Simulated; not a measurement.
## Si$_{16}$N: molecular dynamics (part 1 of 4)

Si$_{16}$N (defect cell, 17 atoms in the cell), computed with DFT PBE, scalar-relativistic, plane waves, PAW, PAW set soft_1, spin-polarised.

It belongs to a series of runs on one base structure; here: dynamics from the start. Figures and captions count atoms from 1; the log counts them from 0 in places.

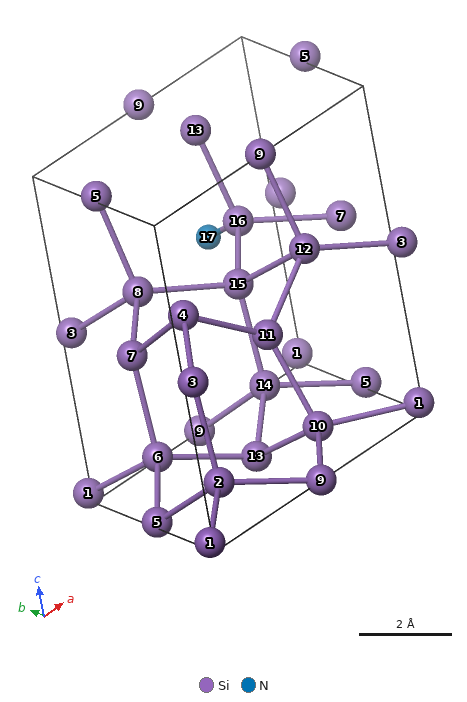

Figure 1. The input geometry (ball-and-stick view of the cell of the calculation, seen slightly off an axis; atoms are numbered from 1 in the order of the input). Near neighbours in the crystal (not all of them lie inside the picture): Si has 4 Si at 2.27 to 2.52 Å; Si has 1 N at 1.73 to 1.77 Å and 3 Si at 2.27 to 2.48 Å; Si has 1 N at 1.83 Å and 4 Si at 2.33 to 2.52 Å; N has 3 Si at 1.73 to 1.83 Å.

**Input file**
```yaml
accuracy: low
crystal:
  lattice:
    - [0.0, 5.43, 5.43]
    - [5.43, 0.0, 5.43]
    - [5.43, 5.43, 0.0]
  atoms:
    - { symbol: Si, position: [-0.01959576, -0.01130685, 0.03891459] }
    - { symbol: Si, position: [0.12626188, 0.11280297, 0.14207855] }
    - { symbol: Si, position: [0.02584619, -0.03236831, 0.51466908] }
    - { symbol: Si, position: [0.10284913, 0.10402702, 0.66568808] }
    - { symbol: Si, position: [0.00986699, 0.48707786, 0.0131905] }
    - { symbol: Si, position: [0.12480767, 0.61473192, 0.14451926] }
    - { symbol: Si, position: [0.02838773, 0.4713044, 0.51856677] }
    - { symbol: Si, position: [0.16104872, 0.59234955, 0.63920338] }
    - { symbol: Si, position: [0.50001887, -0.01816119, 0.00869075] }
    - { symbol: Si, position: [0.60925909, 0.14890723, 0.1011491] }
    - { symbol: Si, position: [0.4431711, 0.09970239, 0.460909] }
    - { symbol: Si, position: [0.65550606, 0.07164907, 0.63834657] }
    - { symbol: Si, position: [0.49879831, 0.51552322, 0.00133399] }
    - { symbol: Si, position: [0.63438239, 0.60770684, 0.1463735] }
    - { symbol: Si, position: [0.5366857, 0.47180811, 0.51984322] }
    - { symbol: Si, position: [0.66047558, 0.62588818, 0.63675039] }
    - { symbol: "N", position: [0.64791006, 0.89199269, 0.55266827] }
magnetization:
  spin_polarized: true
basis:
  ecutwfc: 420.0
kpoints:
  mp_grid: { grid: [2, 2, 2] }
hamiltonian:
  xc: pbe
  pseudopotentials: { kind: paw, paw: { folder: soft_1 } }
scf:
  occupations: { method: fermi_dirac, width: 0.05 }
  lower_state_search: "off"
md:
  timestep: 1
  n_steps: 190
  ensemble: nve
  temperature: 3000.0
  initial_velocities: maxwell_boltzmann
  seed: 240864
```

Run on 1 thread of Intel Xeon (Granite Rapids), 32 GiB of memory available, shared host.

Command:
```bash
dft run input.yaml --threads 1 --pin off --max-ram 3072MiB --backend cpu --events-out ev --progress --plain --runs-dir out
```

**Output**
```
Warning: md: disabling space-group detection — thermal motion breaks the input geometry's symmetry, so no spatial operation reduces the k-mesh or symmetrises the density; time reversal is kept, so that k and −k are solved as one point where they differ and the mesh holds both, and exact exchange and, on two spinor components, a DFT+U term hold to it where the run has them: on two components no moment then forms, and a state that bears one, which a typed moment (crystal.atoms[].spin; refused beside efield: under a hybrid functional) reaches, can lie lower, under hf by electronvolts; crystal.symmetry.detect: false (a key that needs symmetry detection or time reversal refuses this as the deck is read) with time_reversal: false beside it drops time reversal too
Engine: dft, x86_64-unknown-linux-gnu
Pseudopotentials: kind: paw
Pseudopotential: Si, paw, valence charge 4, recommended cutoff 420 eV (normal), [file]
Pseudopotential: N, paw, valence charge 5, recommended cutoff 420 eV (normal), [file]
Functional definition: PBE
  parameter kappa = 0.804
  parameter beta = 0.06672455060314922
  exchange = pbe_x(kappa = kappa, mu = beta*pi^2/3)
  correlation = pbe_c(beta = beta)
Crystal: 17 atoms, lattice volume = 320.206 Å³
Basis set: ecut = 420 eV, 6231 PW (Γ), exchange–correlation on 108×108×108 points (8 copies of the dense FFT grid, shifted against one another)
Bands: 52, of which v1, the nominal top of the filled ones, is band 35 counted from 1 (34 counted from 0)
Symmetry: 1 space group operations
k-points: 8
Non-local potential: Si, projectors of the file, l = 0: 2, l = 1: 2, l = 2: 1
Non-local potential: N, projectors of the file, l = 0: 2, l = 1: 2, l = 2: 1
PAW form: soft (Blöchl's): semilocal exchange-correlation on the pseudo side does not see the compensation charge
PAW one-centre angular grid: Si, 110 points (default); XC on 64 Gauss nodes
PAW one-centre angular grid: N, 110 points (default); XC on 64 Gauss nodes
Initial density: superposition of atomic densities (chi_scale 0.1, normalization cell, long waves kept (reshape's long-wave potential 0.29 eV rms))
Initial wavefunctions: pseudopotential atomic-orbital guess
Functional: x = pbe(κ = 0.804, μ = 0.2195149727645171), c = pbe(β = 0.06672455060314922)
SCF iter   1: F=—  HF=-10556.574816 eV  |F-HF|=—  |Δ(HF+E_count)|=         —  Δρ=2.50e-2 (↑2.50e-2 ↓2.50e-2)  dr2=9.42e0  dr2_m=0.00e0  M=0.000 μB ∫|m|=0.000 μB  β_m=0.30  ethr=3.10e-3  ⟨swp⟩=10.1  Hψ=2577  notcnv=0  defer=12
preconditioner: auto → Kerker (q_TF=auto, 2.112 Å⁻¹)  [metal: Δε(μ)=0.046 eV  Ē_g=8.396 eV  σ=0.050 eV  W_gap=0.22  n_scr=58 (ndim 8)  ℏωp=17.2 eV  f_vac=0.000  D(μ)=3.29/eV (n_scr^D=14)]
spin=Collinear: Kerker preconditioning applied to the charge; magnetization (m = ρ↑ − ρ↓) channel mixes plain (no charge-response kernel on spin).
SCF iter   2: F=—  HF=-10555.610526 eV  |F-HF|=—  |Δ(HF+E_count)|=   9.64e-1  Δρ=1.92e-2 (↑1.92e-2 ↓1.92e-2)  dr2=5.81e0  dr2_m=0.00e0  M=0.000 μB ∫|m|=0.000 μB  β_m=0.65  ethr=3.10e-3  ⟨swp⟩=1.0  Hψ=480  notcnv=0  defer=19
preconditioner: auto → Resta (q_TF=auto, 2.112 Å⁻¹)  ε∞=5.2  [insulator: Δε(μ)=0.189 eV  Ē_g=8.373 eV  σ=0.050 eV  W_gap=0.54  n_scr=58 (ndim 8)  ℏωp=17.2 eV  f_vac=0.000  D(μ)=3.46/eV (n_scr^D=14)  ε∞_Penn≈5.2]
spin=Collinear: Resta preconditioning applied to the charge; magnetization (m = ρ↑ − ρ↓) channel mixes plain (no charge-response kernel on spin).
SCF iter   3: F=—  HF=-10545.872907 eV  |F-HF|=—  |Δ(HF+E_count)|=    9.74e0  Δρ=1.78e-2 (↑1.60e-2 ↓1.78e-2)  dr2=7.76e-1  dr2_m=7.27e-1  M=8.462 μB ∫|m|=8.462 μB  ethr=3.10e-3  ⟨swp⟩=3.8  Hψ=787  notcnv=0  defer=19
Mixer restart at iter 3: flushing history
SCF iter   4: F=—  HF=-10553.105834 eV  |F-HF|=—  |Δ(HF+E_count)|=         —  Δρ=1.51e-2 (↑1.32e-2 ↓1.51e-2)  dr2=2.30e-1  dr2_m=5.40e-1  M=0.948 μB ∫|m|=1.042 μB  β_m=0.65  ethr=1.13e-3  ⟨swp⟩=6.2  Hψ=2108  notcnv=0  defer=95
SCF iter   5: F=—  HF=-10553.960722 eV  |F-HF|=—  |Δ(HF+E_count)|=   8.55e-1  Δρ=6.65e-3 (↑6.65e-3 ↓5.71e-3)  dr2=1.12e-1  dr2_m=9.39e-2  M=0.539 μB ∫|m|=0.636 μB  β_m=0.76  ethr=3.34e-4  ⟨swp⟩=3.2  Hψ=1715  notcnv=0  defer=107
SCF iter   6: F=—  HF=-10554.137041 eV  |F-HF|=—  |Δ(HF+E_count)|=   1.76e-1  Δρ=3.91e-3 (↑2.32e-3 ↓3.91e-3)  dr2=8.50e-2  dr2_m=1.33e-2  M=0.305 μB ∫|m|=0.391 μB  β_m=0.75  ethr=1.62e-4  ⟨swp⟩=3.1  Hψ=1572  notcnv=0  defer=117
SCF iter   7: F=—  HF=-10554.154683 eV  |F-HF|=—  |Δ(HF+E_count)|=   1.76e-2  Δρ=7.59e-4 (↑7.44e-4 ↓7.59e-4)  dr2=1.37e-3  dr2_m=1.42e-3  M=0.177 μB ∫|m|=0.238 μB  β_m=0.88  ethr=1.23e-4  ⟨swp⟩=2.6  Hψ=1543  notcnv=0  defer=137
SCF iter   8: F=—  HF=-10554.160988 eV  |F-HF|=—  |Δ(HF+E_count)|=   6.30e-3  Δρ=3.06e-4 (↑2.93e-4 ↓3.06e-4)  dr2=1.71e-4  dr2_m=2.48e-4  M=0.107 μB ∫|m|=0.137 μB  β_m=0.94  ethr=1.99e-6  ⟨swp⟩=3.1  Hψ=1386  notcnv=0  defer=136
SCF iter   9: F=—  HF=-10554.162252 eV  |F-HF|=—  |Δ(HF+E_count)|=   1.26e-3  Δρ=1.63e-4 (↑1.63e-4 ↓1.52e-4)  dr2=1.53e-5  dr2_m=7.07e-5  M=0.062 μB ∫|m|=0.079 μB  β_m=0.97  ethr=2.47e-7  ⟨swp⟩=3.2  Hψ=1646  notcnv=0  defer=136
Mixer restart at iter 9: flushing history
SCF iter  10: F=—  HF=-10554.162753 eV  |F-HF|=—  |Δ(HF+E_count)|=         —  Δρ=1.65e-5 (↑1.65e-5 ↓1.65e-5)  dr2=6.84e-6  dr2_m=0.00e0  M=0.000 μB ∫|m|=0.000 μB  β_m=0.97  ethr=2.22e-8  ⟨swp⟩=6.0  Hψ=1293  notcnv=0  defer=69
SCF iter  11: F=—  HF=-10554.162756 eV  |F-HF|=—  |Δ(HF+E_count)|=   2.44e-6  Δρ=7.73e-6 (↑7.73e-6 ↓7.73e-6)  dr2=1.76e-6  dr2_m=0.00e0  M=0.000 μB ∫|m|=0.000 μB  β_m=0.95  ethr=9.91e-9  ⟨swp⟩=2.0  Hψ=645  notcnv=0  defer=69
SCF iter  12: F=—  HF=-10554.162756 eV  |F-HF|=—  |Δ(HF+E_count)|=   3.40e-7  Δρ=5.76e-6 (↑5.76e-6 ↓5.76e-6)  dr2=5.86e-7  dr2_m=0.00e0  M=0.000 μB ∫|m|=0.000 μB  β_m=0.91  ethr=2.55e-9  ⟨swp⟩=2.0  Hψ=623  notcnv=0  defer=69
SCF iter  13: F=—  HF=-10554.162756 eV  |F-HF|=—  |Δ(HF+E_count)|=   1.29e-7  Δρ=4.23e-6 (↑4.23e-6 ↓4.23e-6)  dr2=3.24e-7  dr2_m=0.00e0  M=0.000 μB ∫|m|=0.000 μB  β_m=0.72  ethr=8.49e-10  ⟨swp⟩=2.0  Hψ=623  notcnv=0  defer=69
SCF iter  14: F=-10554.162756 eV  HF=-10554.162756 eV  |F-HF|=1.78e-8  |Δ(HF+E_count)|=   2.85e-8  Δρ=1.27e-6 (↑1.27e-6 ↓1.27e-6)  dr2=2.94e-8  dr2_m=0.00e0  M=0.000 μB ∫|m|=0.000 μB  ethr=1.45e-10  ⟨swp⟩=2.8  Hψ=1350  notcnv=0
SCF 1 converged in 14 iterations: F = -10554.162756 eV  dr2 = 2.94e-8
  greatest PAW one-centre occupation: 0.805 electrons in one spin orbital (limit 2), on the N atom at site 16 (counted from 0), in its partial waves of l = 0
md step     0: t =     0.00 fs  T =  3000.0 K  F+E_penalty+E_count = -10554.16275618 eV  E_kin = 6.204480 eV  conserved = -10547.95827623 eV  (14 SCF iters)
Initial density: handed on by an earlier stage of this run
Initial wavefunctions: those handed on with the density
iter 1 solved again at ethr=1.17e-5 eV; its pass at ethr=3.10e-3 eV (dr2=8.04e-3 eV) is discarded
SCF iter   1: F=—  HF=-10554.129288 eV  |F-HF|=—  |Δ(HF+E_count)|=         —  Δρ=9.07e-4 (↑9.07e-4 ↓9.07e-4)  dr2=1.03e-2  dr2_m=0.00e0  M=0.000 μB ∫|m|=0.000 μB  β_m=0.30  ethr=1.17e-5  ⟨swp⟩=4.6  Hψ=2402  notcnv=0  defer=1
preconditioner: auto → Kerker (q_TF=auto, 2.112 Å⁻¹)  [metal: Δε(μ)=0.007 eV  Ē_g=8.325 eV  σ=0.050 eV  W_gap=0.03  n_scr=58 (ndim 8)  ℏωp=17.2 eV  f_vac=0.000  D(μ)=3.02/eV (n_scr^D=14)]
spin=Collinear: Kerker preconditioning applied to the charge; magnetization (m = ρ↑ − ρ↓) channel mixes plain (no charge-response kernel on spin).
SCF iter   2: F=—  HF=-10554.128037 eV  |F-HF|=—  |Δ(HF+E_count)|=   1.25e-3  Δρ=6.39e-4 (↑6.39e-4 ↓6.39e-4)  dr2=5.08e-3  dr2_m=0.00e0  M=0.000 μB ∫|m|=0.000 μB  β_m=0.63  ethr=1.17e-5  ⟨swp⟩=1.8  Hψ=422  notcnv=0  defer=1
SCF iter   3: F=—  HF=-10554.127030 eV  |F-HF|=—  |Δ(HF+E_count)|=   1.01e-3  Δρ=1.53e-4 (↑1.53e-4 ↓1.53e-4)  dr2=2.81e-4  dr2_m=0.00e0  M=0.000 μB ∫|m|=0.000 μB  β_m=0.59  ethr=7.36e-6  ⟨swp⟩=2.6  Hψ=668  notcnv=0
SCF iter   4: F=—  HF=-10554.126991 eV  |F-HF|=—  |Δ(HF+E_count)|=   3.93e-5  Δρ=3.99e-5 (↑3.99e-5 ↓3.99e-5)  dr2=3.55e-5  dr2_m=0.00e0  M=0.000 μB ∫|m|=0.000 μB  β_m=0.80  ethr=4.07e-7  ⟨swp⟩=2.0  Hψ=682  notcnv=0
SCF iter   5: F=—  HF=-10554.126958 eV  |F-HF|=—  |Δ(HF+E_count)|=   3.36e-5  Δρ=8.79e-6 (↑8.79e-6 ↓8.79e-6)  dr2=3.37e-6  dr2_m=0.00e0  M=0.000 μB ∫|m|=0.000 μB  β_m=0.90  ethr=5.15e-8  ⟨swp⟩=2.4  Hψ=681  notcnv=0
SCF iter   6: F=—  HF=-10554.126958 eV  |F-HF|=—  |Δ(HF+E_count)|=   1.41e-7  Δρ=3.32e-6 (↑3.32e-6 ↓3.32e-6)  dr2=4.35e-7  dr2_m=0.00e0  M=0.000 μB ∫|m|=0.000 μB  β_m=0.95  ethr=4.89e-9  ⟨swp⟩=2.4  Hψ=630  notcnv=0
SCF iter   7: F=-10554.126958 eV  HF=-10554.126958 eV  |F-HF|=1.08e-9  |Δ(HF+E_count)|=   4.11e-8  Δρ=7.52e-7 (↑7.52e-7 ↓7.52e-7)  dr2=1.64e-8  dr2_m=0.00e0  M=0.000 μB ∫|m|=0.000 μB  ethr=1.45e-10  ⟨swp⟩=4.1  Hψ=1249  notcnv=0
SCF 2 converged in 7 iterations: F = -10554.126958 eV  dr2 = 1.64e-8
[...]
  greatest PAW one-centre occupation: 0.806 electrons in one spin orbital (limit 2), on the N atom at site 16 (counted from 0), in its partial waves of l = 0
md step     1: t =     1.00 fs  T =  2982.7 K  F+E_penalty+E_count = -10554.12695776 eV  E_kin = 6.168634 eV  conserved = -10547.95832330 eV  (7 SCF iters)
[... from here on the SCF iterations and repeated set-up lines of each step are left out, up to the last step ...]
md step     2: t =     2.00 fs  T =  2931.0 K  F+E_penalty+E_count = -10554.01964761 eV  E_kin = 6.061729 eV  conserved = -10547.95791840 eV  (7 SCF iters)
md step     3: t =     3.00 fs  T =  2847.6 K  F+E_penalty+E_count = -10553.84643613 eV  E_kin = 5.889201 eV  conserved = -10547.95723481 eV  (7 SCF iters)
md step     4: t =     4.00 fs  T =  2736.6 K  F+E_penalty+E_count = -10553.61648272 eV  E_kin = 5.659749 eV  conserved = -10547.95673354 eV  (7 SCF iters)
md step     5: t =     5.00 fs  T =  2602.1 K  F+E_penalty+E_count = -10553.33803140 eV  E_kin = 5.381618 eV  conserved = -10547.95641329 eV  (7 SCF iters)
md step     6: t =     6.00 fs  T =  2447.7 K  F+E_penalty+E_count = -10553.01824925 eV  E_kin = 5.062336 eV  conserved = -10547.95591281 eV  (7 SCF iters)
md step     7: t =     7.00 fs  T =  2278.5 K  F+E_penalty+E_count = -10552.66725856 eV  E_kin = 4.712370 eV  conserved = -10547.95488833 eV  (7 SCF iters)
md step     8: t =     8.00 fs  T =  2101.9 K  F+E_penalty+E_count = -10552.30088677 eV  E_kin = 4.347150 eV  conserved = -10547.95373658 eV  (7 SCF iters)
md step     9: t =     9.00 fs  T =  1926.3 K  F+E_penalty+E_count = -10551.93660378 eV  E_kin = 3.983833 eV  conserved = -10547.95277111 eV  (7 SCF iters)
md step    10: t =    10.00 fs  T =  1758.8 K  F+E_penalty+E_count = -10551.58948593 eV  E_kin = 3.637401 eV  conserved = -10547.95208462 eV  (7 SCF iters)
md step    11: t =    11.00 fs  T =  1604.8 K  F+E_penalty+E_count = -10551.27058074 eV  E_kin = 3.318903 eV  conserved = -10547.95167745 eV  (7 SCF iters)
md step    12: t =    12.00 fs  T =  1467.6 K  F+E_penalty+E_count = -10550.98666360 eV  E_kin = 3.035147 eV  conserved = -10547.95151658 eV  (6 SCF iters)
md step    13: t =    13.00 fs  T =  1348.6 K  F+E_penalty+E_count = -10550.74068500 eV  E_kin = 2.789155 eV  conserved = -10547.95153049 eV  (6 SCF iters)
md step    14: t =    14.00 fs  T =  1248.1 K  F+E_penalty+E_count = -10550.53281674 eV  E_kin = 2.581196 eV  conserved = -10547.95162027 eV  (6 SCF iters)
md step    15: t =    15.00 fs  T =  1165.4 K  F+E_penalty+E_count = -10550.36186320 eV  E_kin = 2.410160 eV  conserved = -10547.95170288 eV  (6 SCF iters)
md step    16: t =    16.00 fs  T =  1099.9 K  F+E_penalty+E_count = -10550.22653011 eV  E_kin = 2.274798 eV  conserved = -10547.95173251 eV  (6 SCF iters)
md step    17: t =    17.00 fs  T =  1051.4 K  F+E_penalty+E_count = -10550.12617701 eV  E_kin = 2.174475 eV  conserved = -10547.95170189 eV  (6 SCF iters)
md step    18: t =    18.00 fs  T =  1019.9 K  F+E_penalty+E_count = -10550.06095605 eV  E_kin = 2.109315 eV  conserved = -10547.95164067 eV  (6 SCF iters)
md step    19: t =    19.00 fs  T =  1005.6 K  F+E_penalty+E_count = -10550.03139227 eV  E_kin = 2.079789 eV  conserved = -10547.95160326 eV  (6 SCF iters)
md step    20: t =    20.00 fs  T =  1008.6 K  F+E_penalty+E_count = -10550.03757736 eV  E_kin = 2.085929 eV  conserved = -10547.95164884 eV  (7 SCF iters)
md step    21: t =    21.00 fs  T =  1028.2 K  F+E_penalty+E_count = -10550.07825923 eV  E_kin = 2.126438 eV  conserved = -10547.95182142 eV  (6 SCF iters)
md step    22: t =    22.00 fs  T =  1062.8 K  F+E_penalty+E_count = -10550.15015720 eV  E_kin = 2.198020 eV  conserved = -10547.95213714 eV  (6 SCF iters)
md step    23: t =    23.00 fs  T =  1109.8 K  F+E_penalty+E_count = -10550.24777051 eV  E_kin = 2.295200 eV  conserved = -10547.95257097 eV  (6 SCF iters)
md step    24: t =    24.00 fs  T =  1165.6 K  F+E_penalty+E_count = -10550.36377951 eV  E_kin = 2.410717 eV  conserved = -10547.95306291 eV  (7 SCF iters)
md step    25: t =    25.00 fs  T =  1226.4 K  F+E_penalty+E_count = -10550.48991555 eV  E_kin = 2.536373 eV  conserved = -10547.95354223 eV  (7 SCF iters)
md step    26: t =    26.00 fs  T =  1288.1 K  F+E_penalty+E_count = -10550.61802189 eV  E_kin = 2.664074 eV  conserved = -10547.95394783 eV  (7 SCF iters)
md step    27: t =    27.00 fs  T =  1347.5 K  F+E_penalty+E_count = -10550.74099901 eV  E_kin = 2.786758 eV  conserved = -10547.95424119 eV  (7 SCF iters)
md step    28: t =    28.00 fs  T =  1401.7 K  F+E_penalty+E_count = -10550.85342372 eV  E_kin = 2.899014 eV  conserved = -10547.95441014 eV  (7 SCF iters)
```

Cost: the PBE dynamics run behind this (17 atoms in its input) needed 14 min of wall time on one thread of Intel Xeon 6975P-C (Granite Rapids). The machine was shared, and the program was a development build.
